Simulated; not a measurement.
Molecular dynamics, with input and output: CH$_{10}$ClNOSi (part 5 of 5)

Continued. System: CH$_{10}$ClNOSi. Method: UKS PBE/STO-3G. It belongs to a series of runs on one base structure; here: dynamics from the start.

Geometry of the input (Å):
```
Si -1.1191  0.3372  -0.7319
C  0.0675  -1.4357  -0.3147
H  -0.9298  0.8363  -2.0921
H  -2.2837  -0.5780  -0.9073
Cl -2.0748  1.5642  0.6022
H  0.7825  0.8791  1.0177
N  0.6375  1.4091  -0.2023
H  0.1843  -0.7163  0.8804
O  0.6412  -0.0609  1.8748
H  -0.1719  -1.7457  -1.3334
H  -0.3519  -2.2467  0.2837
H  1.1591  -1.4722  -0.3156
H  0.4889  2.4040  -0.1069
H  1.4711  1.2500  -0.7530
H  1.4989  -0.4245  2.0983
```

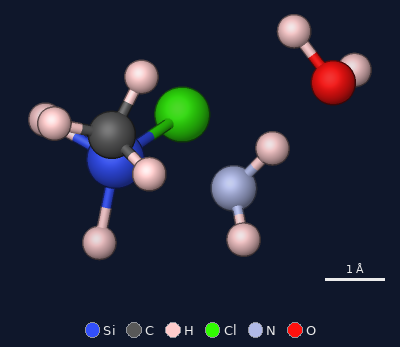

Fig. 1: The geometry at step 135 of the log (ball-and-stick view, seen at an oblique angle).

Trajectory as extended XYZ, continued:
```
15
Properties=species:S:1:pos:R:3:forces:R:3 step=118 time_fs=59.0 energy=-24831.90782 temperature=916.1
Si   -1.0950    0.2131   -1.0077    0.5317   0.3905   1.0720
C    -0.1050   -1.4536   -0.8873    0.8124   0.3010   1.3421
H    -0.7095    1.0160   -2.1629   -0.2492  -0.1517  -0.2072
H    -2.4320   -0.3012   -1.2166   -0.4015  -0.1531  -0.3398
Cl   -2.0625    1.6140    0.6441   -0.7967  -0.4530  -0.2592
H     0.7435    0.7572    1.0090    0.2002  -0.3048   0.0845
N     0.3887    1.1654    0.0291    0.3251  -1.3066   0.0687
H     0.2573    0.6407    2.7840   -3.0837   1.8505   1.8001
O     1.0389    0.2007    2.4118    0.4757  -5.6580  -2.6877
H    -0.2786   -2.3184   -1.5689   -0.4293   0.7335  -0.0276
H    -0.2940   -1.8422    0.1562    0.0994   0.0672  -0.7245
H     0.9977   -1.2458   -0.9051   -0.5806  -0.1599  -0.1288
H    -0.0319    2.0856    0.2407   -0.9364   0.8514   0.4970
H     1.1879    1.4095   -0.5652    1.7868  -0.1307  -0.9088
H     0.5052   -0.8589    2.2936    2.2462   4.1236   0.4192
15
Properties=species:S:1:pos:R:3:forces:R:3 step=121 time_fs=60.5 energy=-24831.92950 temperature=927.1
Si   -1.0966    0.2058   -1.0069    0.5123   0.7249   1.2002
C    -0.1185   -1.4342   -0.9099    0.0001  -0.3726   1.3179
H    -0.7074    1.0201   -2.1310   -0.2169   0.0491  -0.6270
H    -2.4378   -0.2961   -1.2255   -0.3733  -0.1482  -0.2987
Cl   -2.0587    1.6084    0.6387   -0.9984  -0.3485  -0.1162
H     0.7752    0.6850    1.0904   -0.5109   1.0233  -1.5893
N     0.3918    1.1591    0.0398    1.1593  -0.2590   0.6036
H     0.2662    0.6885    2.8436   -0.9542   1.0711   0.8118
O     1.0498    0.2093    2.4201   -1.9887  -4.7069  -1.2857
H    -0.3208   -2.3237   -1.5551   -0.2313   0.9078  -0.1282
H    -0.3060   -1.8082    0.1278    0.0558  -0.0374  -0.3098
H     0.9582   -1.2278   -0.9146    0.3450  -0.0923  -0.3194
H    -0.0937    2.1131    0.2192    0.2530  -1.0614   0.3931
H     1.2211    1.4242   -0.5785    0.2899  -0.5004   0.1953
H     0.4416   -0.8144    2.3478    2.6581   3.7506   0.1526
15
Properties=species:S:1:pos:R:3:forces:R:3 step=124 time_fs=62.0 energy=-24831.92280 temperature=922.5
Si   -1.0978    0.1991   -1.0051    0.2363   1.0723   1.0545
C    -0.1319   -1.4155   -0.9303   -0.5475  -0.6560   1.1183
H    -0.7100    1.0251   -2.1122   -0.2018   0.1458  -0.8051
H    -2.4514   -0.2941   -1.2407   -0.1289  -0.0677  -0.1956
Cl   -2.0554    1.6025    0.6331   -1.1380  -0.2527   0.0049
H     0.7965    0.6340    1.1393   -0.8316   1.7460  -2.2084
N     0.3967    1.1524    0.0512    1.6864   0.3401   0.1881
H     0.2551    0.7585    2.9197    1.7730  -0.3560  -0.8455
O     1.0582    0.2118    2.4268   -3.7555  -1.2134   0.9045
H    -0.3681   -2.3100   -1.5443   -0.0948   0.7723  -0.3971
H    -0.3169   -1.7751    0.0933   -0.0120  -0.2467   0.3740
H     0.9260   -1.2118   -0.9309    1.0958  -0.0488  -0.4620
H    -0.1506    2.1196    0.2064    1.0771  -1.9393   0.3959
H     1.2610    1.4284   -0.5882   -0.9591  -0.7408   1.0514
H     0.4334   -0.6920    2.4052    1.8007   1.4449  -0.1779
15
Properties=species:S:1:pos:R:3:forces:R:3 step=126 time_fs=63.0 energy=-24831.78665 temperature=840.8
Si   -1.0985    0.1951   -1.0035   -0.0576   1.3718   0.7936
C    -0.1413   -1.4036   -0.9427   -0.3798  -0.6290   1.0688
H    -0.7142    1.0300   -2.1090   -0.2094   0.1151  -0.7306
H    -2.4623   -0.2937   -1.2534    0.0876  -0.0003  -0.1116
Cl   -2.0536    1.5986    0.6294   -1.1767  -0.2134   0.0454
H     0.8012    0.6198    1.1462   -0.8912   1.9307  -2.2351
N     0.4014    1.1482    0.0591    1.7825   0.1861  -0.0746
H     0.2651    0.8030    2.9627    2.6310  -0.8429  -1.4827
O     1.0611    0.2122    2.4317   -2.4884   2.5310   1.7133
H    -0.4009   -2.2914   -1.5415   -0.0596   0.5268  -0.6256
H    -0.3242   -1.7556    0.0738   -0.0182  -0.3745   0.7447
H     0.9164   -1.2018   -0.9471    1.0866  -0.1109  -0.5139
H    -0.1768    2.1018    0.2026    1.2831  -1.8583   0.4716
H     1.2779    1.4226   -0.5832   -1.2964  -0.7345   1.2485
H     0.4503   -0.5903    2.4418   -0.2936  -1.8976  -0.3117
15
Properties=species:S:1:pos:R:3:forces:R:3 step=129 time_fs=64.5 energy=-24831.60624 temperature=740.7
Si   -1.0996    0.1900   -1.0006   -0.5874   1.9368   0.2560
C    -0.1558   -1.3867   -0.9596    0.5599  -0.5713   1.3100
H    -0.7242    1.0392   -2.1167   -0.2274  -0.0430  -0.3852
H    -2.4765   -0.2929   -1.2740    0.3719   0.0766   0.0077
Cl   -2.0516    1.5925    0.6239   -1.1474  -0.2058   0.0319
H     0.7924    0.6329    1.1176   -0.7848   1.6921  -1.6958
N     0.4107    1.1419    0.0707    1.5872  -0.7504  -0.3480
H     0.3275    0.8544    3.0002    2.6734  -0.8947  -1.6414
O     1.0633    0.2166    2.4409    1.1872   7.1828   1.5445
H    -0.4512   -2.2550   -1.5490   -0.0604   0.1238  -0.8798
H    -0.3352   -1.7334    0.0580    0.0875  -0.4450   0.7951
H     0.9200   -1.1892   -0.9807    0.3304  -0.3209  -0.5028
H    -0.1936    2.0438    0.2057    1.0150  -0.8645   0.6469
H     1.2805    1.4013   -0.5538   -0.9982  -0.4603   0.9538
H     0.4605   -0.4840    2.4917   -4.0070  -6.4562  -0.0929
15
Properties=species:S:1:pos:R:3:forces:R:3 step=132 time_fs=66.0 energy=-24832.28179 temperature=1130.0
Si   -1.1012    0.1864   -0.9975   -1.1172   2.5446  -0.2841
C    -0.1693   -1.3709   -0.9742    1.4839  -0.9340   1.7089
H    -0.7391    1.0473   -2.1324   -0.2141  -0.2263   0.0565
H    -2.4830   -0.2906   -1.2946    0.5036   0.0949   0.0990
Cl   -2.0502    1.5863    0.6184   -1.0357  -0.2447  -0.0369
H     0.7673    0.6810    1.0541   -0.2925   0.6034  -0.0586
N     0.4223    1.1344    0.0818    0.7401  -1.9204  -0.9463
H     0.4449    0.8879    3.0042    1.1654  -0.0322  -0.6428
O     1.0664    0.2295    2.4522   -0.2315   2.3289   0.5362
H    -0.5028   -2.2154   -1.5750   -0.0150  -0.0061  -0.8112
H    -0.3442   -1.7205    0.0583    0.2838  -0.3779   0.2337
H     0.9305   -1.1835   -1.0248   -0.5607  -0.4976  -0.3850
H    -0.1897    1.9686    0.2228    0.0647   0.8776   0.7948
H     1.2632    1.3706   -0.5052    0.2902   0.1124  -0.0798
H     0.3981   -0.4994    2.5388   -1.0651  -2.3226  -0.1844
15
Properties=species:S:1:pos:R:3:forces:R:3 step=135 time_fs=67.5 energy=-24831.95356 temperature=941.4
Si   -1.1036    0.1848   -0.9946   -1.4286   3.0601  -0.6462
C    -0.1802   -1.3569   -0.9857    1.7319  -1.7311   1.7605
H    -0.7585    1.0508   -2.1472   -0.1511  -0.3232   0.3832
H    -2.4789   -0.2863   -1.3131    0.4262   0.0498   0.1600
Cl   -2.0495    1.5800    0.6129   -0.9110  -0.2730  -0.0829
H     0.7371    0.7406    0.9921    0.8149  -1.3353   3.1086
N     0.4350    1.1241    0.0913   -1.1074  -1.7711  -2.7932
H     0.5856    0.9227    2.9964   -1.2361   1.8170   1.4408
O     1.0694    0.2454    2.4642   -1.0368  -3.9444  -1.3712
H    -0.5545   -2.1754   -1.6179    0.1544   0.2026  -0.3751
H    -0.3472   -1.7157    0.0634    0.4403  -0.3045  -0.4445
H     0.9298   -1.1883   -1.0772   -0.9224  -0.5081  -0.2162
H    -0.1843    1.9114    0.2565   -0.7408   2.1186   0.6813
H     1.2528    1.3425   -0.4586    1.8151   0.7258  -1.2692
H     0.3117   -0.5657    2.5819    2.1514   2.2169  -0.3362
15
Properties=species:S:1:pos:R:3:forces:R:3 step=138 time_fs=69.0 energy=-24831.59891 temperature=734.8
Si   -1.1071    0.1855   -0.9922   -1.2651   3.4032  -0.6838
C    -0.1881   -1.3460   -0.9941    1.2538  -2.4917   1.2881
H    -0.7812    1.0475   -2.1541   -0.0514  -0.2851   0.4575
H    -2.4660   -0.2811   -1.3282    0.1502  -0.0455   0.1972
Cl   -2.0493    1.5735    0.6073   -0.8779  -0.2339  -0.0395
H     0.7235    0.7732    0.9942    1.3342  -2.2057   4.2796
N     0.4461    1.1112    0.0965   -2.0697  -0.4629  -3.6312
H     0.7035    0.9932    3.0167   -1.5965   1.6062   1.7679
O     1.0710    0.2566    2.4744   -1.3283  -5.1463  -1.7487
H    -0.6028   -2.1309   -1.6686    0.3627   0.4256   0.1871
H    -0.3409   -1.7177    0.0596    0.4752  -0.3334  -0.7740
H     0.9104   -1.2037   -1.1343   -0.5991  -0.3531  -0.0796
H    -0.1924    1.8968    0.3041   -0.2192   1.6140   0.1302
H     1.2784    1.3290   -0.4371    1.6102   0.8271  -1.1497
H     0.2675   -0.5894    2.6183    2.8210   3.6815  -0.2011
15
Properties=species:S:1:pos:R:3:forces:R:3 step=141 time_fs=70.5 energy=-24832.04762 temperature=994.7
Si   -1.1116    0.1889   -0.9903   -0.7037   3.4984  -0.3946
C    -0.1937   -1.3395   -1.0002    0.4284  -2.7464   0.4900
H    -0.8049    1.0382   -2.1516    0.0710  -0.1143   0.2612
H    -2.4501   -0.2769   -1.3391   -0.2224  -0.1603   0.2149
Cl   -2.0496    1.5668    0.6018   -0.9533  -0.1471   0.0818
H     0.7361    0.7617    1.0799    0.5120  -1.1384   0.9247
N     0.4542    1.0975    0.0965   -0.8880   0.1998  -0.9590
H     0.7892    1.0933    3.0709   -0.5975  -1.3584  -0.1638
O     1.0707    0.2613    2.4825   -1.5232  -1.6928   0.0505
H    -0.6435   -2.0779   -1.7155    0.4468   0.3574   0.5734
H    -0.3245   -1.7271    0.0399    0.3873  -0.4978  -0.5944
H     0.8788   -1.2266   -1.1933    0.1709  -0.1123  -0.0318
H    -0.2042    1.9157    0.3544    0.9578   0.2936  -0.5410
H     1.3361    1.3326   -0.4386   -0.1361   0.4312   0.0265
H     0.2819   -0.5368    2.6506    2.0499   3.1873   0.0614
15
Properties=species:S:1:pos:R:3:forces:R:3 step=144 time_fs=72.0 energy=-24831.97468 temperature=951.8
Si   -1.1166    0.1949   -0.9887   -0.1491   3.2895   0.0801
C    -0.1986   -1.3379   -1.0055   -0.0412  -2.3372  -0.3391
H    -0.8270    1.0267   -2.1438    0.2029   0.1393  -0.0983
H    -2.4387   -0.2760   -1.3453   -0.5079  -0.2425   0.2202
Cl   -2.0506    1.5601    0.5962   -1.0435  -0.0783   0.2028
H     0.7602    0.7254    1.1871   -0.1891  -0.1483  -1.9305
N     0.4610    1.0841    0.0950    0.2605   0.6581   1.2636
H     0.8610    1.1664    3.1229   -0.1510  -3.2068  -1.5418
O     1.0687    0.2638    2.4905    1.0056   2.9791   0.9817
H    -0.6749   -2.0176   -1.7507    0.3076  -0.0492   0.6122
H    -0.3000   -1.7473    0.0081    0.2304  -0.7482  -0.0428
H     0.8507   -1.2519   -1.2530    0.7622   0.1049  -0.0124
H    -0.1962    1.9416    0.3934    1.6904  -0.6582  -0.9751
H     1.3916    1.3454   -0.4402   -1.5004   0.0161   0.8248
H     0.3371   -0.4194    2.6848   -0.8776   0.2818   0.7545
15
Properties=species:S:1:pos:R:3:forces:R:3 step=147 time_fs=73.5 energy=-24831.56679 temperature=717.6
Si   -1.1217    0.2034   -0.9870    0.0751   2.8097   0.5373
C    -0.2034   -1.3405   -1.0113    0.3121  -1.5560  -0.8660
H    -0.8448    1.0181   -2.1380    0.3152   0.3654  -0.4153
H    -2.4379   -0.2803   -1.3468   -0.5391  -0.2363   0.2266
Cl   -2.0522    1.5533    0.5908   -1.0497  -0.0524   0.2624
H     0.7808    0.6851    1.2554   -0.5186   0.3980  -3.1422
N     0.4680    1.0717    0.0953    0.7787   0.7818   2.2042
H     0.9290    1.1735    3.1434   -0.0195  -3.0743  -1.8106
O     1.0683    0.2703    2.4997    5.1101   6.4713   0.2708
H    -0.7000   -1.9588   -1.7733   -0.0072  -0.6223   0.3298
H    -0.2704   -1.7835   -0.0248    0.0859  -0.8967   0.4021
H     0.8376   -1.2751   -1.3128    0.6324   0.2320   0.1344
H    -0.1530    1.9544    0.4120    1.6957  -0.9206  -1.0516
H     1.4165    1.3589   -0.4252   -1.8157  -0.2218   0.9189
H     0.3699   -0.2985    2.7366   -5.0556  -3.4780   1.9992
15
Properties=species:S:1:pos:R:3:forces:R:3 step=150 time_fs=75.0 energy=-24832.13064 temperature=1042.6
Si   -1.1268    0.2141   -0.9849   -0.0704   2.1675   0.7518
C    -0.2076   -1.3459   -1.0186    1.0381  -1.0132  -0.8439
H    -0.8559    1.0171   -2.1407    0.3696   0.4371  -0.4745
H    -2.4483   -0.2894   -1.3435   -0.2979  -0.1232   0.2351
Cl   -2.0544    1.5465    0.5855   -0.9447  -0.0474   0.2560
H     0.7905    0.6530    1.2579   -0.6688   0.6629  -3.1759
N     0.4762    1.0604    0.0989    0.8400   0.1933   2.4154
H     0.9963    1.1184    3.1275   -0.0568  -0.4604  -0.4504
O     1.0740    0.2845    2.5094    2.2838   1.6153   0.1084
H    -0.7252   -1.9130   -1.7888   -0.2735  -1.0436   0.0061
H    -0.2389   -1.8384   -0.0501   -0.0126  -0.6901   0.2495
H     0.8375   -1.2935   -1.3694    0.0196   0.2789   0.4004
H    -0.0745    1.9487    0.4086    0.9280  -0.3535  -0.6790
H     1.4040    1.3680   -0.3913   -1.0246  -0.2708   0.4143
H     0.3079   -0.2406    2.8267   -2.1298  -1.3528   0.7865
```

Results in brief:

- outcome: finished
- mean temperature over the second half: 909 K
- trajectory: 150 steps, 75 fs
- ensemble: nve
- temperature in the input: 100.0 K
- time step: 0.5 fs
- potential energy (last step): −24832.1307 eV
- mean-field energy (last step): −24832.1307 eV
- largest force (length of the vector) (last step): 3.313 eV/Å
- wall time: 8.8 min
- peak memory: 0.15 GiB

So short a trajectory is not equilibrated.
